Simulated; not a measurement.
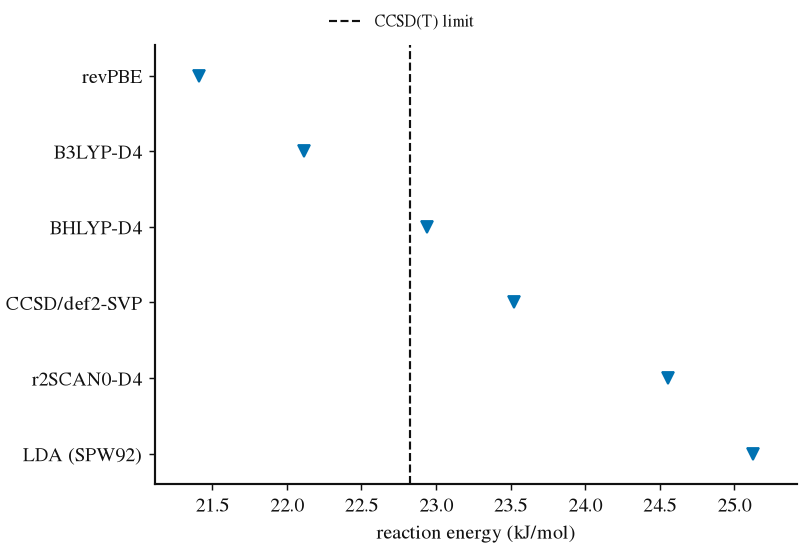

Electronic reaction energy of GaBSiH₆ ([SiH3][BH][GaH2]) + CH₄BCl (CBCl) → GaBH₃Cl (Cl[BH][GaH2]) + CH₇BSi (CB[SiH3]) (SMILES in brackets) at several levels (functionals in def2-TZVPP unless a basis is named), isolated molecules at PBE0-D4 triple-zeta geometries, minima by their frequencies, no zero-point or thermal terms. The line is frozen-core CCSD(T) at the basis limit (MP2 extrapolated from triple and quadruple zeta, plus CCSD(T) less MP2 in a smaller set). No dispersion term is added to revPBE. The distance of CCSD/def2-SVP to the limit includes basis error.

Question: Which level comes closest to the line (CCSD(T) limit), and which misses most?

Answer: Closest BHLYP-D4 (22.9 kJ/mol), against 22.8 kJ/mol; farthest LDA (SPW92) (25.1 kJ/mol).

Question: Give the values.

Answer:
```
        level  kJ/mol  less CCSD(T) limit
       revPBE    21.4                −1.4
     B3LYP-D4    22.1                −0.7
     BHLYP-D4    22.9                 0.1
CCSD/def2-SVP    23.5                 0.7
   r2SCAN0-D4    24.6                 1.7
  LDA (SPW92)    25.1                 2.3
CCSD(T) limit    22.8                 0.0
```

Known limits of this run: no scalar relativity up to krypton; outer-core shells are correlated without core-valence functions, which makes the correlated values less sure.
